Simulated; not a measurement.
## Molecular dynamics, with input and output: GeHClOF$_{2}$ (part 1 of 3)

The run: molecular dynamics of GeHClOF$_{2}$. Method and program: RKS PBE/def2-SVP.

It belongs to a series of runs on one base structure; here: dynamics from the start. Figures and captions count atoms from 1; the log counts them from 0 in places.

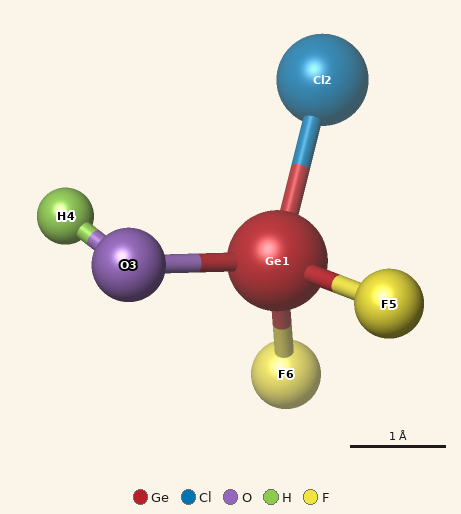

The starting structure (ball-and-stick view, seen at a tilt; atoms are numbered from 1 in the order of the input). Sticks mark near contacts. Bond lengths as drawn: Cl–Ge 2.14 Å, F–Ge 1.73 to 1.74 Å, Ge–O 1.76 Å and H–O 0.98 Å.

**Input file**
```yaml
crystal:
  periodic: [false, false, false]
  atoms:
    - { symbol: Ge, position_ang: [0.00096, -0.049778, -0.023928] }
    - { symbol: Cl, position_ang: [0.115553, -0.107986, 2.11277] }
    - { symbol: O, position_ang: [1.57005, -0.116452, -0.82071] }
    - { symbol: H, position_ang: [2.169678, -0.736942, -0.361581] }
    - { symbol: F, position_ang: [-0.758928, 1.408342, -0.555586] }
    - { symbol: F, position_ang: [-1.025313, -1.349285, -0.545266] }
basis:
  gaussian: { orbitals: def2-SVP }
hamiltonian:
  xc: pbe
md:
  timestep: 0.5
  n_steps: 150
  ensemble: nvt_langevin
  temperature: 100.0
  initial_velocities: maxwell_boltzmann
  seed: 901867
  friction: 0.005
```

Command:
```bash
dft run input.yaml --threads 2 --pin off --max-ram 3072MiB --backend cpu --events-out ev --progress --plain --runs-dir out
```

**The program's output**
```
Engine: dft, x86_64-unknown-linux-gnu
Functional definition: PBE
  parameter kappa = 0.804
  parameter beta = 0.06672455060314922
  exchange = pbe_x(kappa = kappa, mu = beta*pi^2/3)
  correlation = pbe_c(beta = beta)
1043 factors; their error is unknown
mean field evaluation 1: about -76495.5687 eV, gradient 7.2e1 eV
mean field evaluation 2: about -76446.2502 eV, gradient 1.7e2 eV
mean field evaluation 4: about -76503.4378 eV, gradient 1.7e1 eV
mean field evaluation 8: about -76503.9161 eV, gradient 1.1e-1 eV
mean field evaluation 16: about -76503.8512 eV, gradient 1.7e-4 eV
mean field -76503.85115257 eV, -2811.4646736841 hartree, gradient 3.8e-5 eV, S^2 0.000000; 0 other end points of the search recorded, 0 dependent functions left out
the calculation of the forces begins
reference -76503.85118028 eV, -2811.4646747026 hartree; 38, 38 occupied and 59, 59 virtual orbitals, 1043 factors
md step     0: t =     0.00 fs  T =    83.3 K  F+E_penalty+E_count = -76503.85115257 eV  E_kin = 0.064630 eV  (27 SCF iters)
these checks for a lower state are left out or cut short: starts, cluster_reference, orbital_swaps, neighbouring_geometries, increment
1043 factors; their error is unknown
mean field -76503.85075536 eV, -2811.4646590868 hartree, gradient 5.0e-5 eV, S^2 0.000000; 0 other end points of the search recorded, 0 dependent functions left out
the calculation of the forces begins
reference -76503.85078308 eV, -2811.4646601055 hartree; 38, 38 occupied and 59, 59 virtual orbitals, 1043 factors
md step     1: t =     0.50 fs  T =    84.9 K  F+E_penalty+E_count = -76503.85075536 eV  E_kin = 0.065810 eV  (28 SCF iters)
[... from here on the SCF iterations and repeated set-up lines of each step are left out, up to the last step ...]
md step     2: t =     1.00 fs  T =    84.7 K  F+E_penalty+E_count = -76503.84979151 eV  E_kin = 0.065722 eV  (28 SCF iters)
md step     3: t =     1.50 fs  T =    83.2 K  F+E_penalty+E_count = -76503.84887822 eV  E_kin = 0.064494 eV  (23 SCF iters)
md step     4: t =     2.00 fs  T =    82.7 K  F+E_penalty+E_count = -76503.84831789 eV  E_kin = 0.064100 eV  (23 SCF iters)
md step     5: t =     2.50 fs  T =    82.1 K  F+E_penalty+E_count = -76503.84803350 eV  E_kin = 0.063666 eV  (23 SCF iters)
md step     6: t =     3.00 fs  T =    82.1 K  F+E_penalty+E_count = -76503.84814110 eV  E_kin = 0.063678 eV  (22 SCF iters)
md step     7: t =     3.50 fs  T =    88.9 K  F+E_penalty+E_count = -76503.84847304 eV  E_kin = 0.068975 eV  (28 SCF iters)
md step     8: t =     4.00 fs  T =    93.0 K  F+E_penalty+E_count = -76503.84858139 eV  E_kin = 0.072134 eV  (28 SCF iters)
md step     9: t =     4.50 fs  T =    92.3 K  F+E_penalty+E_count = -76503.84829541 eV  E_kin = 0.071605 eV  (28 SCF iters)
md step    10: t =     5.00 fs  T =    83.7 K  F+E_penalty+E_count = -76503.84736765 eV  E_kin = 0.064915 eV  (28 SCF iters)
md step    11: t =     5.50 fs  T =    83.4 K  F+E_penalty+E_count = -76503.84590780 eV  E_kin = 0.064717 eV  (28 SCF iters)
md step    12: t =     6.00 fs  T =    85.5 K  F+E_penalty+E_count = -76503.84428857 eV  E_kin = 0.066311 eV  (23 SCF iters)
md step    13: t =     6.50 fs  T =    84.1 K  F+E_penalty+E_count = -76503.84304007 eV  E_kin = 0.065187 eV  (23 SCF iters)
md step    14: t =     7.00 fs  T =    83.1 K  F+E_penalty+E_count = -76503.84240971 eV  E_kin = 0.064471 eV  (22 SCF iters)
md step    15: t =     7.50 fs  T =    84.5 K  F+E_penalty+E_count = -76503.84227721 eV  E_kin = 0.065545 eV  (23 SCF iters)
md step    16: t =     8.00 fs  T =    84.5 K  F+E_penalty+E_count = -76503.84245515 eV  E_kin = 0.065530 eV  (23 SCF iters)
md step    17: t =     8.50 fs  T =    83.4 K  F+E_penalty+E_count = -76503.84260419 eV  E_kin = 0.064685 eV  (23 SCF iters)
md step    18: t =     9.00 fs  T =    81.6 K  F+E_penalty+E_count = -76503.84242547 eV  E_kin = 0.063311 eV  (22 SCF iters)
md step    19: t =     9.50 fs  T =    79.4 K  F+E_penalty+E_count = -76503.84181776 eV  E_kin = 0.061567 eV  (23 SCF iters)
md step    20: t =    10.00 fs  T =    80.9 K  F+E_penalty+E_count = -76503.84084988 eV  E_kin = 0.062722 eV  (23 SCF iters)
md step    21: t =    10.50 fs  T =    82.1 K  F+E_penalty+E_count = -76503.83974033 eV  E_kin = 0.063668 eV  (28 SCF iters)
md step    22: t =    11.00 fs  T =    79.4 K  F+E_penalty+E_count = -76503.83885336 eV  E_kin = 0.061608 eV  (23 SCF iters)
md step    23: t =    11.50 fs  T =    76.0 K  F+E_penalty+E_count = -76503.83844257 eV  E_kin = 0.058917 eV  (23 SCF iters)
md step    24: t =    12.00 fs  T =    77.2 K  F+E_penalty+E_count = -76503.83860073 eV  E_kin = 0.059882 eV  (23 SCF iters)
md step    25: t =    12.50 fs  T =    75.4 K  F+E_penalty+E_count = -76503.83925360 eV  E_kin = 0.058440 eV  (23 SCF iters)
md step    26: t =    13.00 fs  T =    76.7 K  F+E_penalty+E_count = -76503.83997573 eV  E_kin = 0.059521 eV  (28 SCF iters)
md step    27: t =    13.50 fs  T =    76.7 K  F+E_penalty+E_count = -76503.84019553 eV  E_kin = 0.059472 eV  (28 SCF iters)
md step    28: t =    14.00 fs  T =    73.5 K  F+E_penalty+E_count = -76503.83976242 eV  E_kin = 0.056997 eV  (28 SCF iters)
md step    29: t =    14.50 fs  T =    70.7 K  F+E_penalty+E_count = -76503.83892886 eV  E_kin = 0.054815 eV  (23 SCF iters)
md step    30: t =    15.00 fs  T =    64.9 K  F+E_penalty+E_count = -76503.83804908 eV  E_kin = 0.050311 eV  (23 SCF iters)
md step    31: t =    15.50 fs  T =    66.6 K  F+E_penalty+E_count = -76503.83731995 eV  E_kin = 0.051646 eV  (23 SCF iters)
md step    32: t =    16.00 fs  T =    67.5 K  F+E_penalty+E_count = -76503.83695395 eV  E_kin = 0.052355 eV  (23 SCF iters)
md step    33: t =    16.50 fs  T =    66.3 K  F+E_penalty+E_count = -76503.83690291 eV  E_kin = 0.051430 eV  (23 SCF iters)
md step    34: t =    17.00 fs  T =    68.1 K  F+E_penalty+E_count = -76503.83688361 eV  E_kin = 0.052808 eV  (23 SCF iters)
md step    35: t =    17.50 fs  T =    67.0 K  F+E_penalty+E_count = -76503.83661117 eV  E_kin = 0.051975 eV  (28 SCF iters)
md step    36: t =    18.00 fs  T =    62.0 K  F+E_penalty+E_count = -76503.83588620 eV  E_kin = 0.048105 eV  (28 SCF iters)
md step    37: t =    18.50 fs  T =    58.6 K  F+E_penalty+E_count = -76503.83472207 eV  E_kin = 0.045428 eV  (28 SCF iters)
md step    38: t =    19.00 fs  T =    57.1 K  F+E_penalty+E_count = -76503.83326356 eV  E_kin = 0.044248 eV  (23 SCF iters)
md step    39: t =    19.50 fs  T =    60.4 K  F+E_penalty+E_count = -76503.83185396 eV  E_kin = 0.046840 eV  (23 SCF iters)
md step    40: t =    20.00 fs  T =    59.0 K  F+E_penalty+E_count = -76503.83072427 eV  E_kin = 0.045794 eV  (23 SCF iters)
md step    41: t =    20.50 fs  T =    57.5 K  F+E_penalty+E_count = -76503.82999992 eV  E_kin = 0.044598 eV  (23 SCF iters)
md step    42: t =    21.00 fs  T =    54.5 K  F+E_penalty+E_count = -76503.82975783 eV  E_kin = 0.042278 eV  (23 SCF iters)
md step    43: t =    21.50 fs  T =    55.5 K  F+E_penalty+E_count = -76503.82965488 eV  E_kin = 0.043052 eV  (23 SCF iters)
md step    44: t =    22.00 fs  T =    53.7 K  F+E_penalty+E_count = -76503.82941293 eV  E_kin = 0.041619 eV  (23 SCF iters)
md step    45: t =    22.50 fs  T =    50.7 K  F+E_penalty+E_count = -76503.82871994 eV  E_kin = 0.039334 eV  (28 SCF iters)
md step    46: t =    23.00 fs  T =    52.8 K  F+E_penalty+E_count = -76503.82750196 eV  E_kin = 0.040936 eV  (28 SCF iters)
md step    47: t =    23.50 fs  T =    50.2 K  F+E_penalty+E_count = -76503.82608811 eV  E_kin = 0.038944 eV  (23 SCF iters)
md step    48: t =    24.00 fs  T =    46.6 K  F+E_penalty+E_count = -76503.82481826 eV  E_kin = 0.036170 eV  (23 SCF iters)
md step    49: t =    24.50 fs  T =    49.6 K  F+E_penalty+E_count = -76503.82398569 eV  E_kin = 0.038502 eV  (20 SCF iters)
md step    50: t =    25.00 fs  T =    50.3 K  F+E_penalty+E_count = -76503.82373566 eV  E_kin = 0.039016 eV  (20 SCF iters)
md step    51: t =    25.50 fs  T =    48.9 K  F+E_penalty+E_count = -76503.82378930 eV  E_kin = 0.037958 eV  (20 SCF iters)
md step    52: t =    26.00 fs  T =    48.2 K  F+E_penalty+E_count = -76503.82395608 eV  E_kin = 0.037415 eV  (23 SCF iters)
md step    53: t =    26.50 fs  T =    47.8 K  F+E_penalty+E_count = -76503.82408792 eV  E_kin = 0.037076 eV  (23 SCF iters)
md step    54: t =    27.00 fs  T =    48.1 K  F+E_penalty+E_count = -76503.82386421 eV  E_kin = 0.037333 eV  (23 SCF iters)
md step    55: t =    27.50 fs  T =    47.5 K  F+E_penalty+E_count = -76503.82316434 eV  E_kin = 0.036813 eV  (23 SCF iters)
md step    56: t =    28.00 fs  T =    48.6 K  F+E_penalty+E_count = -76503.82223347 eV  E_kin = 0.037704 eV  (23 SCF iters)
md step    57: t =    28.50 fs  T =    45.8 K  F+E_penalty+E_count = -76503.82155726 eV  E_kin = 0.035542 eV  (23 SCF iters)
md step    58: t =    29.00 fs  T =    46.5 K  F+E_penalty+E_count = -76503.82151032 eV  E_kin = 0.036045 eV  (23 SCF iters)
md step    59: t =    29.50 fs  T =    47.2 K  F+E_penalty+E_count = -76503.82191921 eV  E_kin = 0.036583 eV  (23 SCF iters)
md step    60: t =    30.00 fs  T =    51.3 K  F+E_penalty+E_count = -76503.82264988 eV  E_kin = 0.039801 eV  (23 SCF iters)
md step    61: t =    30.50 fs  T =    52.9 K  F+E_penalty+E_count = -76503.82339539 eV  E_kin = 0.041035 eV  (28 SCF iters)
md step    62: t =    31.00 fs  T =    53.0 K  F+E_penalty+E_count = -76503.82369403 eV  E_kin = 0.041130 eV  (28 SCF iters)
md step    63: t =    31.50 fs  T =    52.5 K  F+E_penalty+E_count = -76503.82327689 eV  E_kin = 0.040719 eV  (28 SCF iters)
md step    64: t =    32.00 fs  T =    49.9 K  F+E_penalty+E_count = -76503.82216354 eV  E_kin = 0.038723 eV  (28 SCF iters)
md step    65: t =    32.50 fs  T =    47.5 K  F+E_penalty+E_count = -76503.82091129 eV  E_kin = 0.036821 eV  (23 SCF iters)
md step    66: t =    33.00 fs  T =    45.0 K  F+E_penalty+E_count = -76503.81980793 eV  E_kin = 0.034906 eV  (23 SCF iters)
md step    67: t =    33.50 fs  T =    42.7 K  F+E_penalty+E_count = -76503.81933642 eV  E_kin = 0.033121 eV  (23 SCF iters)
md step    68: t =    34.00 fs  T =    41.2 K  F+E_penalty+E_count = -76503.81987831 eV  E_kin = 0.031920 eV  (23 SCF iters)
md step    69: t =    34.50 fs  T =    42.4 K  F+E_penalty+E_count = -76503.82063623 eV  E_kin = 0.032896 eV  (28 SCF iters)
md step    70: t =    35.00 fs  T =    45.5 K  F+E_penalty+E_count = -76503.82116347 eV  E_kin = 0.035261 eV  (28 SCF iters)
md step    71: t =    35.50 fs  T =    44.6 K  F+E_penalty+E_count = -76503.82108906 eV  E_kin = 0.034555 eV  (28 SCF iters)
md step    72: t =    36.00 fs  T =    40.3 K  F+E_penalty+E_count = -76503.82022614 eV  E_kin = 0.031241 eV  (28 SCF iters)
md step    73: t =    36.50 fs  T =    40.9 K  F+E_penalty+E_count = -76503.81882643 eV  E_kin = 0.031731 eV  (28 SCF iters)
md step    74: t =    37.00 fs  T =    43.6 K  F+E_penalty+E_count = -76503.81729095 eV  E_kin = 0.033852 eV  (23 SCF iters)
md step    75: t =    37.50 fs  T =    45.4 K  F+E_penalty+E_count = -76503.81634075 eV  E_kin = 0.035192 eV  (23 SCF iters)
md step    76: t =    38.00 fs  T =    40.8 K  F+E_penalty+E_count = -76503.81624910 eV  E_kin = 0.031680 eV  (23 SCF iters)
md step    77: t =    38.50 fs  T =    41.5 K  F+E_penalty+E_count = -76503.81680397 eV  E_kin = 0.032191 eV  (23 SCF iters)
md step    78: t =    39.00 fs  T =    41.9 K  F+E_penalty+E_count = -76503.81738508 eV  E_kin = 0.032530 eV  (28 SCF iters)
md step    79: t =    39.50 fs  T =    38.9 K  F+E_penalty+E_count = -76503.81747060 eV  E_kin = 0.030183 eV  (28 SCF iters)
md step    80: t =    40.00 fs  T =    41.6 K  F+E_penalty+E_count = -76503.81682770 eV  E_kin = 0.032273 eV  (28 SCF iters)
md step    81: t =    40.50 fs  T =    40.4 K  F+E_penalty+E_count = -76503.81538093 eV  E_kin = 0.031299 eV  (28 SCF iters)
md step    82: t =    41.00 fs  T =    38.3 K  F+E_penalty+E_count = -76503.81382807 eV  E_kin = 0.029724 eV  (23 SCF iters)
md step    83: t =    41.50 fs  T =    35.8 K  F+E_penalty+E_count = -76503.81294160 eV  E_kin = 0.027776 eV  (23 SCF iters)
md step    84: t =    42.00 fs  T =    36.7 K  F+E_penalty+E_count = -76503.81313427 eV  E_kin = 0.028438 eV  (23 SCF iters)
md step    85: t =    42.50 fs  T =    37.7 K  F+E_penalty+E_count = -76503.81449430 eV  E_kin = 0.029250 eV  (23 SCF iters)
md step    86: t =    43.00 fs  T =    42.6 K  F+E_penalty+E_count = -76503.81626649 eV  E_kin = 0.033023 eV  (28 SCF iters)
md step    87: t =    43.50 fs  T =    43.8 K  F+E_penalty+E_count = -76503.81749852 eV  E_kin = 0.033995 eV  (28 SCF iters)
md step    88: t =    44.00 fs  T =    41.5 K  F+E_penalty+E_count = -76503.81779243 eV  E_kin = 0.032202 eV  (28 SCF iters)
md step    89: t =    44.50 fs  T =    40.5 K  F+E_penalty+E_count = -76503.81706024 eV  E_kin = 0.031378 eV  (28 SCF iters)
md step    90: t =    45.00 fs  T =    37.7 K  F+E_penalty+E_count = -76503.81567879 eV  E_kin = 0.029227 eV  (28 SCF iters)
md step    91: t =    45.50 fs  T =    38.4 K  F+E_penalty+E_count = -76503.81440110 eV  E_kin = 0.029747 eV  (28 SCF iters)
md step    92: t =    46.00 fs  T =    41.8 K  F+E_penalty+E_count = -76503.81400935 eV  E_kin = 0.032433 eV  (23 SCF iters)
md step    93: t =    46.50 fs  T =    46.6 K  F+E_penalty+E_count = -76503.81508561 eV  E_kin = 0.036123 eV  (23 SCF iters)
md step    94: t =    47.00 fs  T =    52.2 K  F+E_penalty+E_count = -76503.81719546 eV  E_kin = 0.040481 eV  (22 SCF iters)
md step    95: t =    47.50 fs  T =    56.2 K  F+E_penalty+E_count = -76503.81950841 eV  E_kin = 0.043571 eV  (28 SCF iters)
md step    96: t =    48.00 fs  T =    56.3 K  F+E_penalty+E_count = -76503.82115290 eV  E_kin = 0.043682 eV  (28 SCF iters)
md step    97: t =    48.50 fs  T =    58.7 K  F+E_penalty+E_count = -76503.82134770 eV  E_kin = 0.045548 eV  (28 SCF iters)
md step    98: t =    49.00 fs  T =    57.6 K  F+E_penalty+E_count = -76503.82005823 eV  E_kin = 0.044645 eV  (28 SCF iters)
md step    99: t =    49.50 fs  T =    60.4 K  F+E_penalty+E_count = -76503.81822816 eV  E_kin = 0.046845 eV  (28 SCF iters)
md step   100: t =    50.00 fs  T =    59.1 K  F+E_penalty+E_count = -76503.81696491 eV  E_kin = 0.045874 eV  (23 SCF iters)
md step   101: t =    50.50 fs  T =    65.8 K  F+E_penalty+E_count = -76503.81701091 eV  E_kin = 0.051004 eV  (23 SCF iters)
md step   102: t =    51.00 fs  T =    69.9 K  F+E_penalty+E_count = -76503.81873329 eV  E_kin = 0.054210 eV  (23 SCF iters)
md step   103: t =    51.50 fs  T =    79.8 K  F+E_penalty+E_count = -76503.82147794 eV  E_kin = 0.061889 eV  (28 SCF iters)
md step   104: t =    52.00 fs  T =    80.0 K  F+E_penalty+E_count = -76503.82385810 eV  E_kin = 0.062008 eV  (28 SCF iters)
md step   105: t =    52.50 fs  T =    81.1 K  F+E_penalty+E_count = -76503.82493197 eV  E_kin = 0.062933 eV  (28 SCF iters)
md step   106: t =    53.00 fs  T =    78.9 K  F+E_penalty+E_count = -76503.82447225 eV  E_kin = 0.061174 eV  (28 SCF iters)
md step   107: t =    53.50 fs  T =    79.9 K  F+E_penalty+E_count = -76503.82278845 eV  E_kin = 0.061940 eV  (28 SCF iters)
md step   108: t =    54.00 fs  T =    75.2 K  F+E_penalty+E_count = -76503.82056433 eV  E_kin = 0.058344 eV  (28 SCF iters)
md step   109: t =    54.50 fs  T =    71.5 K  F+E_penalty+E_count = -76503.81869589 eV  E_kin = 0.055426 eV  (23 SCF iters)
md step   110: t =    55.00 fs  T =    69.4 K  F+E_penalty+E_count = -76503.81805171 eV  E_kin = 0.053860 eV  (23 SCF iters)
md step   111: t =    55.50 fs  T =    73.3 K  F+E_penalty+E_count = -76503.81895574 eV  E_kin = 0.056852 eV  (23 SCF iters)
md step   112: t =    56.00 fs  T =    74.6 K  F+E_penalty+E_count = -76503.82112526 eV  E_kin = 0.057844 eV  (28 SCF iters)
md step   113: t =    56.50 fs  T =    82.1 K  F+E_penalty+E_count = -76503.82342718 eV  E_kin = 0.063652 eV  (28 SCF iters)
md step   114: t =    57.00 fs  T =    86.2 K  F+E_penalty+E_count = -76503.82443664 eV  E_kin = 0.066827 eV  (28 SCF iters)
md step   115: t =    57.50 fs  T =    88.8 K  F+E_penalty+E_count = -76503.82325010 eV  E_kin = 0.068873 eV  (28 SCF iters)
md step   116: t =    58.00 fs  T =    82.9 K  F+E_penalty+E_count = -76503.82036668 eV  E_kin = 0.064297 eV  (28 SCF iters)
md step   117: t =    58.50 fs  T =    79.1 K  F+E_penalty+E_count = -76503.81722096 eV  E_kin = 0.061373 eV  (28 SCF iters)
md step   118: t =    59.00 fs  T =    76.6 K  F+E_penalty+E_count = -76503.81528700 eV  E_kin = 0.059440 eV  (23 SCF iters)
md step   119: t =    59.50 fs  T =    75.3 K  F+E_penalty+E_count = -76503.81538172 eV  E_kin = 0.058422 eV  (23 SCF iters)
md step   120: t =    60.00 fs  T =    78.4 K  F+E_penalty+E_count = -76503.81732463 eV  E_kin = 0.060811 eV  (22 SCF iters)
md step   121: t =    60.50 fs  T =    78.6 K  F+E_penalty+E_count = -76503.82004990 eV  E_kin = 0.060956 eV  (28 SCF iters)
md step   122: t =    61.00 fs  T =    81.1 K  F+E_penalty+E_count = -76503.82194040 eV  E_kin = 0.062871 eV  (28 SCF iters)
md step   123: t =    61.50 fs  T =    84.3 K  F+E_penalty+E_count = -76503.82186407 eV  E_kin = 0.065362 eV  (28 SCF iters)
md step   124: t =    62.00 fs  T =    79.4 K  F+E_penalty+E_count = -76503.81968295 eV  E_kin = 0.061590 eV  (28 SCF iters)
md step   125: t =    62.50 fs  T =    80.5 K  F+E_penalty+E_count = -76503.81639129 eV  E_kin = 0.062396 eV  (28 SCF iters)
md step   126: t =    63.00 fs  T =    74.2 K  F+E_penalty+E_count = -76503.81353027 eV  E_kin = 0.057534 eV  (28 SCF iters)
md step   127: t =    63.50 fs  T =    74.3 K  F+E_penalty+E_count = -76503.81215016 eV  E_kin = 0.057611 eV  (23 SCF iters)
md step   128: t =    64.00 fs  T =    73.6 K  F+E_penalty+E_count = -76503.81281300 eV  E_kin = 0.057117 eV  (22 SCF iters)
md step   129: t =    64.50 fs  T =    80.4 K  F+E_penalty+E_count = -76503.81571229 eV  E_kin = 0.062348 eV  (23 SCF iters)
md step   130: t =    65.00 fs  T =    89.1 K  F+E_penalty+E_count = -76503.81977837 eV  E_kin = 0.069119 eV  (28 SCF iters)
md step   131: t =    65.50 fs  T =    94.7 K  F+E_penalty+E_count = -76503.82332541 eV  E_kin = 0.073410 eV  (28 SCF iters)
md step   132: t =    66.00 fs  T =    94.2 K  F+E_penalty+E_count = -76503.82463185 eV  E_kin = 0.073043 eV  (28 SCF iters)
md step   133: t =    66.50 fs  T =    87.8 K  F+E_penalty+E_count = -76503.82303612 eV  E_kin = 0.068114 eV  (28 SCF iters)
md step   134: t =    67.00 fs  T =    84.9 K  F+E_penalty+E_count = -76503.81928460 eV  E_kin = 0.065824 eV  (28 SCF iters)
md step   135: t =    67.50 fs  T =    78.8 K  F+E_penalty+E_count = -76503.81582110 eV  E_kin = 0.061138 eV  (28 SCF iters)
md step   136: t =    68.00 fs  T =    75.1 K  F+E_penalty+E_count = -76503.81507406 eV  E_kin = 0.058239 eV  (23 SCF iters)
md step   137: t =    68.50 fs  T =    74.8 K  F+E_penalty+E_count = -76503.81727607 eV  E_kin = 0.058008 eV  (23 SCF iters)
md step   138: t =    69.00 fs  T =    83.3 K  F+E_penalty+E_count = -76503.82119961 eV  E_kin = 0.064572 eV  (28 SCF iters)
md step   139: t =    69.50 fs  T =    89.9 K  F+E_penalty+E_count = -76503.82535499 eV  E_kin = 0.069713 eV  (28 SCF iters)
md step   140: t =    70.00 fs  T =    88.3 K  F+E_penalty+E_count = -76503.82782365 eV  E_kin = 0.068480 eV  (28 SCF iters)
md step   141: t =    70.50 fs  T =    90.2 K  F+E_penalty+E_count = -76503.82776013 eV  E_kin = 0.069926 eV  (28 SCF iters)
md step   142: t =    71.00 fs  T =    96.0 K  F+E_penalty+E_count = -76503.82564893 eV  E_kin = 0.074463 eV  (28 SCF iters)
md step   143: t =    71.50 fs  T =    88.3 K  F+E_penalty+E_count = -76503.82274377 eV  E_kin = 0.068451 eV  (28 SCF iters)
md step   144: t =    72.00 fs  T =    80.4 K  F+E_penalty+E_count = -76503.82039199 eV  E_kin = 0.062369 eV  (28 SCF iters)
md step   145: t =    72.50 fs  T =    75.3 K  F+E_penalty+E_count = -76503.81945546 eV  E_kin = 0.058374 eV  (23 SCF iters)
md step   146: t =    73.00 fs  T =    81.6 K  F+E_penalty+E_count = -76503.82023452 eV  E_kin = 0.063249 eV  (23 SCF iters)
md step   147: t =    73.50 fs  T =    86.1 K  F+E_penalty+E_count = -76503.82257225 eV  E_kin = 0.066753 eV  (23 SCF iters)
md step   148: t =    74.00 fs  T =    93.1 K  F+E_penalty+E_count = -76503.82572573 eV  E_kin = 0.072189 eV  (28 SCF iters)
```

Run time: the PBE/def2-SVP dynamics run behind this (6 atoms in its input) took 3.5 min (wall time) on 2 threads of Intel Xeon Platinum 8375C (Ice Lake), with a peak memory of 0.15 GiB. The host was shared with other jobs. The program was a development build.
